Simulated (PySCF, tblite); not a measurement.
# C7H6: bond homolysis, EPR parameters, part 2 of 3

tblite 0.8.0 and PySCF 2.14.0. Atoms count from 0. Earlier steps stand in the parts before.

## 10. Relaxing the molecule with GFN2-xTB

This step treats C7H5 radical, labelled `[c]1ccc2c(c1)C2` (the label fixes atoms and charge, not where charge and spin sit).

Job settings and geometry (Å):

```
{"job": {"kind": "relax", "xc": "GFN2-xTB", "basis": "xTB"}, "charge": 0, "multiplicity": 2}
C     -1.536700     0.597700    -0.087000
C     -1.479200    -0.765900     0.133200
C     -0.216500    -1.456100     0.256600
C      0.851900    -0.604000     0.071400
C      0.769500     0.707000    -0.126400
C     -0.420000     1.410500    -0.250100
C      2.142700     0.127400    -0.070500
H     -2.384100    -1.333900     0.274500
H     -0.176300    -2.531400     0.437500
H     -0.500800     2.483400    -0.421700
H      2.727000    -0.005000    -0.986300
H      2.757300     0.306200     0.826900
```

The program printed:

```text
step      E/eV     max force
  0    -471.39981    3.013
  1    -471.46786    2.084
  2    -471.51871    0.494
  3    -471.53138    0.291
  4    -471.53769    0.211
  5    -471.53921    0.113
  6    -471.53991    0.093
  7    -471.54083    0.083
  8    -471.54114    0.063
  9    -471.54131    0.035
 10    -471.54138    0.026
 11    -471.54143    0.023
 12    -471.54146    0.014
 13    -471.54148    0.010
```

Along the way:

```csv
step,energy from step 0 (eV),largest force (eV/Å)
0,0.0000,3.0131
1,-0.0680,2.0839
2,-0.1189,0.4935
3,-0.1316,0.2910
4,-0.1379,0.2105
5,-0.1394,0.1127
6,-0.1401,0.0935
7,-0.1410,0.0835
8,-0.1413,0.0635
9,-0.1415,0.0347
10,-0.1416,0.0259
11,-0.1416,0.0229
12,-0.1416,0.0136
13,-0.1417,0.0105
```

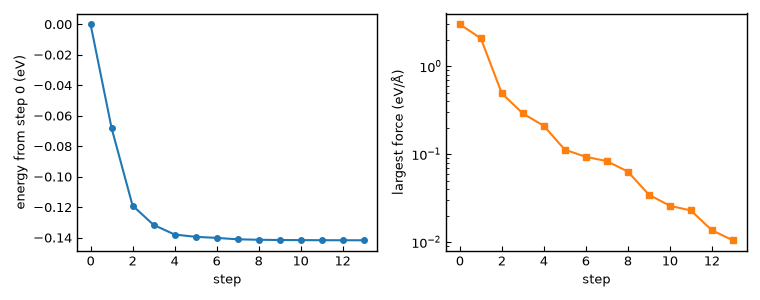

Energy and force, step by step.

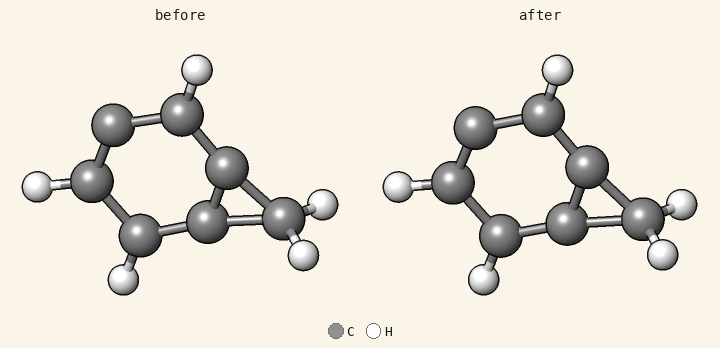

The geometry before (left) and after (right).

Close pairs (by a distance rule), those that changed most:

```csv
bond,before (Å),after (Å),change (Å)
C3–C4,1.328,1.377,+0.049
C0–C1,1.382,1.357,-0.025
C2–C3,1.379,1.355,-0.025
C4–C5,1.387,1.364,-0.023
C1–C2,1.444,1.424,-0.020
C6–H11,1.102,1.085,-0.017
C2–H8,1.091,1.080,-0.012
C5–H9,1.090,1.079,-0.011
```

The next job starts from the end point, and lists it.

## 11. Infrared spectrum with GFN2-xTB

Job settings and geometry (Å):

```
{"job": {"kind": "ir", "xc": "GFN2-xTB", "basis": "xTB"}, "charge": 0, "multiplicity": 2}
C     -1.483429     0.569010    -0.081281
C     -1.460064    -0.768027     0.149943
C     -0.217380    -1.457023     0.248697
C      0.844741    -0.632236     0.086213
C      0.757889     0.722906    -0.145130
C     -0.405572     1.428397    -0.247044
C      2.124646     0.121101    -0.064425
H     -2.375360    -1.328711     0.264329
H     -0.181595    -2.519967     0.433809
H     -0.499559     2.487992    -0.425938
H      2.699917     0.003063    -0.976460
H      2.730673     0.309343     0.815387
```

The program printed:

```text
mode    cm-1     km/mol
  1     225.1      1.27
  2     295.0      0.72
  3     413.1      1.42
  4     463.4      5.47
  5     522.1      0.99
  6     584.2      0.38
  7     661.6      4.65
  8     766.7     18.75
  9     842.7      0.19
 10     869.6      0.06
 11     908.7     11.81
 12     935.0      5.70
 13     950.3      0.02
 14     974.7      0.01
 15    1025.4      7.24
 16    1044.0      6.32
 17    1080.7      2.74
 18    1114.8      2.88
 19    1193.1      0.29
 20    1289.2      0.99
 21    1341.3      0.30
 22    1431.7      0.94
 23    1453.5      2.81
 24    1582.3      0.87
 25    1759.9      4.26
 26    3008.3     33.09
 27    3014.0     52.93
 28    3064.0     40.29
 29    3072.3     24.23
 30    3078.5     29.84
ZPE 233.062  H(298)-E 249.742  G(298)-E 155.956 kJ/mol  S 314.56 J/(mol K)
```

The strongest bands and the atoms that carry them (share of the mass-weighted mode):

```csv
cm⁻¹,km/mol,atoms
767,18.8,"H7 35 %, H8 25 %, H9 16 %"
909,11.8,"C5 30 %, C6 22 %, C4 14 %"
1025,7.2,"C1 22 %, H9 19 %, H8 17 %, C5 14 %"
3008,33.1,"H11 49 %, H10 41 %"
3014,52.9,"H10 52 %, H11 44 %"
3064,40.3,H8 82 %
3072,24.2,H9 90 %
3078,29.8,H7 83 %
```

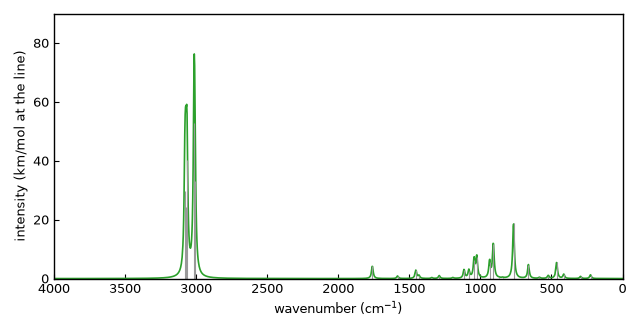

The infrared spectrum from these modes, unscaled. Lines are broadened to a width of 14 cm⁻¹ (Lorentzian).

## 12. Relaxing the molecule at PBE0-D3(BJ)/def2-SVP

This step treats C7H5 radical, labelled `[c]1ccc2c(c1)C2` (the label fixes atoms and charge, not where charge and spin sit).

Settings changed since step 11:

```diff
@@ -1,2 +1,2 @@
-{"job": {"kind": "ir", "xc": "GFN2-xTB", "basis": "xTB"}, "charge": 0, "multiplicity": 2}
+{"job": {"xc": "PBE0", "basis": "def2-SVP", "d3": "d3bj", "grid": 1, "kind": "geom"}, "charge": 0, "multiplicity": 2}
 C     -1.483429     0.569010    -0.081281
```

The program printed:

```text
step   0  E = -269.06673998  max force = 0.029144
step   1  E = -269.06932043  max force = 0.003689
step   2  E = -269.06936466  max force = 0.000619
step   3  E = -269.06936519  max force = 0.000047
optimisation converged
```

Wall time 50 s (1 thread of Arm Neoverse N1, shared host).

Relaxation path:

```csv
step,energy from step 0 (eV),largest force component (eV/Å)
0,0.0000,1.4986
1,-0.0702,0.1897
2,-0.0714,0.0318
3,-0.0714,0.0024
```

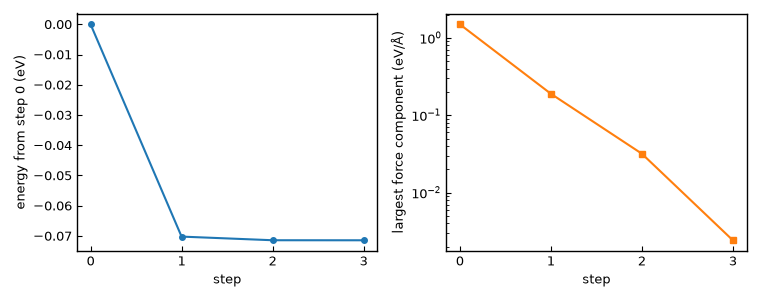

Energy and largest force along the relaxation.

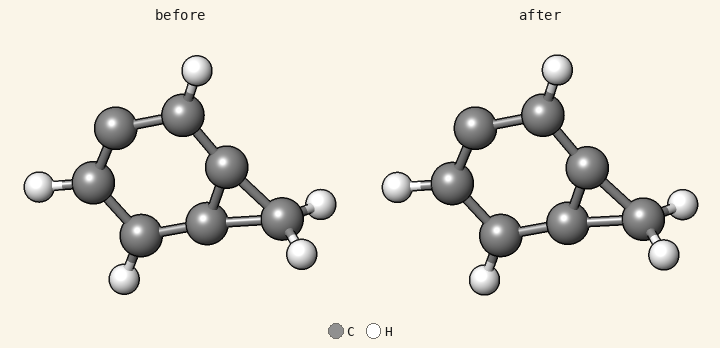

The geometry before (left) and after (right).

Close pairs (by a distance rule), those that changed most:

```csv
bond,before (Å),after (Å),change (Å)
C3–C4,1.377,1.352,-0.026
C2–C3,1.355,1.380,+0.025
C0–C1,1.357,1.382,+0.025
C4–C5,1.364,1.385,+0.021
C6–H10,1.085,1.101,+0.016
C6–H11,1.085,1.101,+0.016
C1–H7,1.079,1.094,+0.015
C5–H9,1.079,1.093,+0.014
```

The end geometry stands in the next job.

```csv
at the end point,value
point group (found at 0.08 Å tolerance),Cs
"rotational constants (GHz, main isotopes)","5.601, 3.358, 2.130"
dipole moment (D),0.73
⟨S²⟩,0.762
```

## 13. Single point (C7H5 radical, [c]1ccc2c(c1)C2): M06-2X/def2-TZVP

Geometry: PBE0-D3(BJ)/def2-SVP.

Job settings and geometry (Å):

```
{"job": {"kind": "sp", "xc": "M06-2X", "basis": "def2-TZVP", "grid": 3}, "charge": 0, "multiplicity": 2}
C     -1.496026     0.574795    -0.075885
C     -1.478395    -0.787205     0.159546
C     -0.231719    -1.455356     0.250738
C      0.850337    -0.615459     0.084433
C      0.766612     0.714011    -0.144198
C     -0.413199     1.433096    -0.246309
C      2.140042     0.122697    -0.070787
H     -2.411730    -1.346346     0.274290
H     -0.177085    -2.531502     0.435489
H     -0.505223     2.506202    -0.431062
H      2.727453     0.003308    -0.993732
H      2.765524     0.316602     0.813684
```

The program printed:

```text
coarse grid: 48624 points
cycle   1  E = -269.5160527638  dE =  1.759e+00  |g| = 2.050e-01  |ddm| = 2.123e+00
cycle   2  E = -269.5392471346  dE = -2.319e-02  |g| = 1.240e-01  |ddm| = 4.806e-01
cycle   3  E = -269.5467414483  dE = -7.494e-03  |g| = 5.803e-02  |ddm| = 1.897e-01
cycle   4  E = -269.5487902174  dE = -2.049e-03  |g| = 1.957e-02  |ddm| = 9.143e-02
cycle   5  E = -269.5490685397  dE = -2.783e-04  |g| = 9.914e-03  |ddm| = 2.993e-02
cycle   6  E = -269.5491857730  dE = -1.172e-04  |g| = 3.747e-03  |ddm| = 2.692e-02
cycle   7  E = -269.5492030409  dE = -1.727e-05  |g| = 1.670e-03  |ddm| = 8.579e-03
cycle   8  E = -269.5492082865  dE = -5.246e-06  |g| = 9.697e-04  |ddm| = 4.973e-03
final grid: 147872 points
cycle   9  E = -269.5507388509  dE = -8.933e-06  |g| = 1.291e-03  |ddm| = 2.186e-02
cycle  10  E = -269.5507389046  dE = -5.367e-08  |g| = 1.668e-03  |ddm| = 3.341e-03
cycle  11  E = -269.5507404480  dE = -1.543e-06  |g| = 3.224e-04  |ddm| = 1.444e-03
cycle  12  E = -269.5507407056  dE = -2.577e-07  |g| = 2.238e-04  |ddm| = 1.004e-03
cycle  13  E = -269.5507408389  dE = -1.333e-07  |g| = 1.055e-04  |ddm| = 7.565e-04
cycle  14  E = -269.5507408856  dE = -4.673e-08  |g| = 5.139e-05  |ddm| = 6.350e-04
cycle  15  E = -269.5507408893  dE = -3.615e-09  |g| = 1.550e-05  |ddm| = 1.689e-04
converged SCF energy = -269.5507408893
```

Run time: 1.8 min. Hardware: 1 thread of Arm Neoverse N1, shared host; peak memory 0.9 GiB.

## 14. Optimising the geometry with GFN2-xTB

This step treats C7H5 radical, labelled `[CH]1c2ccccc21` (the label fixes atoms and charge, not where charge and spin sit).

Job settings and geometry (Å):

```
{"job": {"kind": "relax", "xc": "GFN2-xTB", "basis": "xTB"}, "charge": 0, "multiplicity": 2}
C     -1.536700     0.597700    -0.087000
C     -1.479200    -0.765900     0.133200
C     -0.216500    -1.456100     0.256600
C      0.851900    -0.604000     0.071400
C      0.769500     0.707000    -0.126400
C     -0.420000     1.410500    -0.250100
C      2.142700     0.127400    -0.070500
H     -2.531300     1.072400    -0.140700
H     -2.386600    -1.349700     0.268200
H     -0.194700    -2.527200     0.444000
H     -0.498400     2.482100    -0.433900
H      2.757300     0.306200     0.826900
```

The program printed:

```text
step      E/eV     max force
  0    -471.83252    3.650
  1    -472.13972    2.651
  2    -472.24812    1.282
  3    -472.30490    0.601
  4    -472.33173    0.685
  5    -472.35552    0.557
  6    -472.37235    0.313
  7    -472.38305    0.366
  8    -472.39535    0.324
  9    -472.40489    0.314
 10    -472.41297    0.262
 11    -472.42174    0.216
 12    -472.43267    0.256
 13    -472.44289    0.237
 14    -472.44789    0.211
 15    -472.44974    0.422
 16    -472.45398    0.192
 17    -472.45980    0.232
 18    -472.46642    0.327
 19    -472.46976    0.178
 20    -472.47128    0.089
 21    -472.47186    0.091
 22    -472.47268    0.092
 23    -472.47423    0.102
 24    -472.47648    0.113
 25    -472.47862    0.094
 26    -472.48004    0.081
 27    -472.48090    0.100
 28    -472.48153    0.074
 29    -472.48219    0.064
 30    -472.48274    0.042
 31    -472.48292    0.035
 32    -472.48306    0.027
 33    -472.48319    0.027
 34    -472.48328    0.017
 35    -472.48330    0.007
```

Step by step: (not every step is listed)

```csv
step,energy from step 0 (eV),largest force (eV/Å)
0,0.0000,3.6499
1,-0.3072,2.6509
2,-0.4156,1.2822
3,-0.4724,0.6009
4,-0.4992,0.6855
5,-0.5230,0.5570
6,-0.5398,0.3132
7,-0.5505,0.3659
8,-0.5628,0.3236
10,-0.5804,0.2616
12,-0.6001,0.2557
14,-0.6154,0.2112
16,-0.6215,0.1917
18,-0.6339,0.3269
20,-0.6388,0.0892
22,-0.6402,0.0922
24,-0.6440,0.1129
26,-0.6475,0.0810
28,-0.6490,0.0739
30,-0.6502,0.0417
31,-0.6504,0.0347
32,-0.6505,0.0272
33,-0.6507,0.0271
34,-0.6508,0.0171
35,-0.6508,0.0075
```

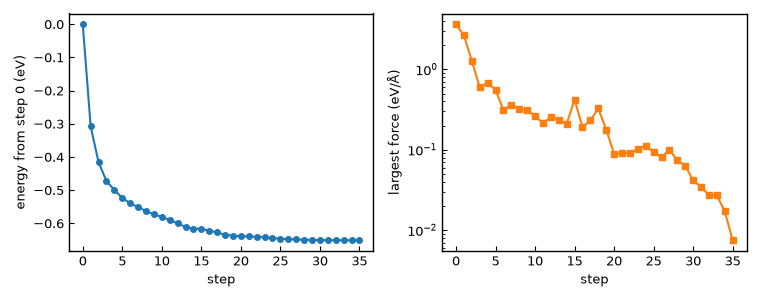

Energy and force, step by step.

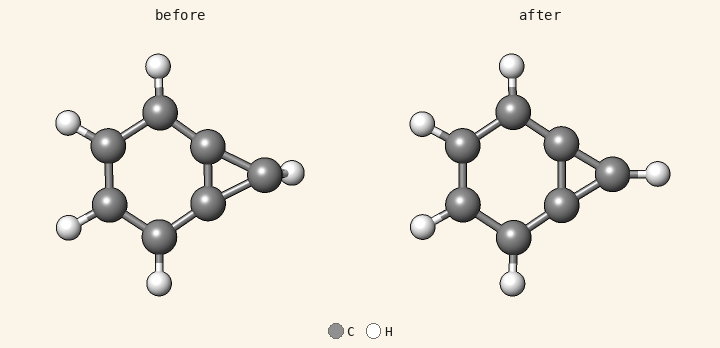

The geometry before (left) and after (right).

Close pairs (by a distance rule), those that changed most:

```csv
bond,before (Å),after (Å),change (Å)
C3–C4,1.328,1.439,+0.110
C4–C6,1.492,1.399,-0.093
C3–C6,1.490,1.398,-0.092
C6–H11,1.102,1.059,-0.043
C0–C5,1.391,1.424,+0.034
C4–C5,1.387,1.359,-0.028
C0–H7,1.103,1.080,-0.023
C1–C2,1.444,1.424,-0.020
```

The next job starts from the end point, and lists it.

## 15. Vibrational analysis with GFN2-xTB

Job settings and geometry (Å):

```
{"job": {"kind": "ir", "xc": "GFN2-xTB", "basis": "xTB"}, "charge": 0, "multiplicity": 2}
C     -1.557769     0.582418    -0.136522
C     -1.474307    -0.773386     0.096977
C     -0.244001    -1.456499     0.316859
C      0.835305    -0.631770     0.271118
C      0.748002     0.783435     0.026857
C     -0.422603     1.441581    -0.182907
C      1.984633     0.164093     0.235222
H     -2.531829     1.022664    -0.293198
H     -2.385706    -1.353293     0.115468
H     -0.210853    -2.518374     0.498933
H     -0.520562     2.498941    -0.369495
H      3.037881     0.240494     0.312484
```

The program printed:

```text
mode    cm-1     km/mol
  1     234.4      4.30
  2     299.6     23.69
  3     356.4      5.68
  4     411.4      0.00
  5     485.4      6.07
  6     543.6      0.00
  7     605.1      0.00
  8     708.7     35.90
  9     709.5      3.08
 10     793.8      0.01
 11     835.1      0.00
 12     899.6      0.00
 13     902.4      0.27
 14     953.1      3.14
 15     984.7      0.74
 16    1011.6      0.55
 17    1040.7      0.01
 18    1109.7      7.11
 19    1187.5      0.33
 20    1248.9      0.28
 21    1324.3      0.00
 22    1381.1      7.18
 23    1463.0      2.36
 24    1490.7      0.48
 25    1860.9    102.31
 26    3072.6      0.48
 27    3081.4     32.58
 28    3086.8    104.35
 29    3092.0     26.28
 30    3255.3      0.05
ZPE 229.858  H(298)-E 247.331  G(298)-E 154.104 kJ/mol  S 312.69 J/(mol K)
```

The strongest bands and the atoms that carry them (share of the mass-weighted mode):

```csv
cm⁻¹,km/mol,atoms
300,23.7,"H11 68 %, C6 19 %"
709,35.9,"H9 27 %, H10 26 %, H7 14 %, H8 14 %"
1110,7.1,"H9 22 %, H10 21 %, H8 13 %, H7 13 %"
1381,7.2,"C1 19 %, C0 19 %, C2 14 %, C5 14 %"
1861,102.3,"C3 36 %, C4 36 %, C6 15 %"
3081,32.6,"H10 38 %, H8 25 %, H7 16 %, H9 14 %"
3087,104.3,"H9 42 %, H10 36 %, H7 15 %"
3092,26.3,"H9 33 %, H8 25 %, H7 21 %, H10 13 %"
```

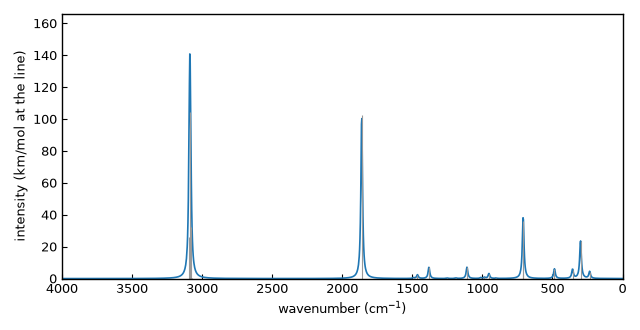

The infrared spectrum from these modes, unscaled. Lines are broadened to a width of 14 cm⁻¹ (Lorentzian).

## 16. Relaxing the molecule at PBE0-D3(BJ)/def2-SVP

This step treats C7H5 radical, labelled `[CH]1c2ccccc21` (the label fixes atoms and charge, not where charge and spin sit).

Settings changed since step 15:

```diff
@@ -1,2 +1,2 @@
-{"job": {"kind": "ir", "xc": "GFN2-xTB", "basis": "xTB"}, "charge": 0, "multiplicity": 2}
+{"job": {"xc": "PBE0", "basis": "def2-SVP", "d3": "d3bj", "grid": 1, "kind": "geom"}, "charge": 0, "multiplicity": 2}
 C     -1.557769     0.582418    -0.136522
```

The program printed:

```text
step   0  E = -269.10330408  max force = 0.030347
step   1  E = -269.10583337  max force = 0.002265
step   2  E = -269.10585610  max force = 0.000277
step   3  E = -269.10585613  max force = 0.000073
optimisation converged
```

Wall time 50 s (1 thread of Arm Neoverse N1, shared host).

Step by step:

```csv
step,energy from step 0 (eV),largest force component (eV/Å)
0,0.0000,1.5605
1,-0.0688,0.1165
2,-0.0694,0.0142
3,-0.0694,0.0038
```

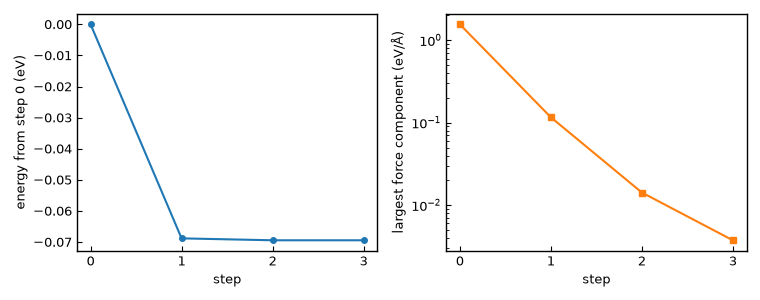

Energy and force, step by step.

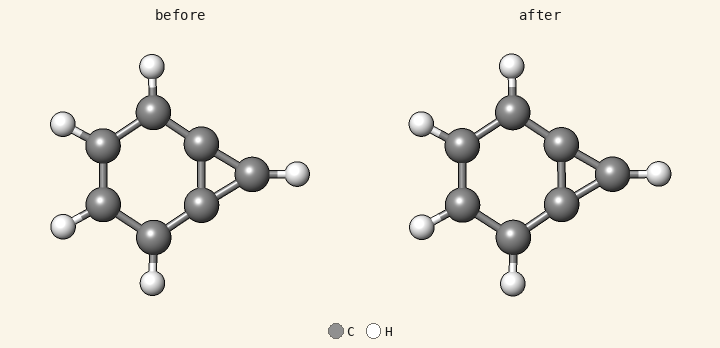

Before and after, at one scale.

Close pairs (by a distance rule), those that changed most:

```csv
bond,before (Å),after (Å),change (Å)
C3–C4,1.439,1.405,-0.033
C6–H11,1.059,1.087,+0.028
C2–C3,1.359,1.379,+0.020
C4–C5,1.359,1.379,+0.019
C0–C1,1.378,1.395,+0.016
C2–H9,1.078,1.091,+0.013
C5–H10,1.078,1.091,+0.013
C0–H7,1.080,1.093,+0.013
```

The end geometry stands in the next job.

```csv
at the end point,value
point group (found at 0.08 Å tolerance),C2v
"rotational constants (GHz, main isotopes)","5.510, 3.471, 2.130"
dipole moment (D),0.13
⟨S²⟩,0.762
```

## 17. Single point (C₇H₅ radical, [CH]1c2ccccc21): M06-2X/def2-TZVP

Geometry: PBE0-D3(BJ)/def2-SVP.

Job settings and geometry (Å):

```
{"job": {"kind": "sp", "xc": "M06-2X", "basis": "def2-TZVP", "grid": 3}, "charge": 0, "multiplicity": 2}
C     -1.566746     0.592564    -0.136677
C     -1.485399    -0.779372     0.100717
C     -0.251618    -1.456009     0.316503
C      0.842012    -0.618149     0.265761
C      0.760143     0.764164     0.026255
C     -0.423122     1.439181    -0.184816
C      2.000829     0.158587     0.230061
H     -2.554725     1.033679    -0.292620
H     -2.412962    -1.357489     0.121071
H     -0.206251    -2.530522     0.501061
H     -0.505235     2.511112    -0.371798
H      3.081814     0.236455     0.308193
```

The program printed:

```text
coarse grid: 48624 points
cycle   1  E = -269.5552006036  dE =  1.816e+00  |g| = 2.118e-01  |ddm| = 2.117e+00
cycle   2  E = -269.5658454256  dE = -1.064e-02  |g| = 1.844e-01  |ddm| = 4.216e-01
cycle   3  E = -269.5821489128  dE = -1.630e-02  |g| = 6.355e-02  |ddm| = 1.794e-01
cycle   4  E = -269.5842693213  dE = -2.120e-03  |g| = 1.958e-02  |ddm| = 6.716e-02
cycle   5  E = -269.5844985611  dE = -2.292e-04  |g| = 4.428e-03  |ddm| = 2.000e-02
cycle   6  E = -269.5845280287  dE = -2.947e-05  |g| = 3.329e-03  |ddm| = 9.442e-03
cycle   7  E = -269.5845419429  dE = -1.391e-05  |g| = 1.196e-03  |ddm| = 5.917e-03
cycle   8  E = -269.5845463918  dE = -4.449e-06  |g| = 4.068e-04  |ddm| = 4.881e-03
final grid: 147872 points
cycle   9  E = -269.5860679341  dE = -7.340e-06  |g| = 6.208e-04  |ddm| = 1.968e-02
cycle  10  E = -269.5860680968  dE = -1.627e-07  |g| = 5.727e-04  |ddm| = 1.730e-03
cycle  11  E = -269.5860682720  dE = -1.752e-07  |g| = 1.728e-04  |ddm| = 5.371e-04
cycle  12  E = -269.5860683076  dE = -3.559e-08  |g| = 8.661e-05  |ddm| = 3.645e-04
cycle  13  E = -269.5860683183  dE = -1.063e-08  |g| = 3.640e-05  |ddm| = 1.597e-04
cycle  14  E = -269.5860683229  dE = -4.595e-09  |g| = 2.390e-05  |ddm| = 1.668e-04
converged SCF energy = -269.5860683229
```

It took 1.7 min on 1 thread of Arm Neoverse N1, shared host; peak memory 0.9 GiB.

(Part 2 of 3 ends here.)
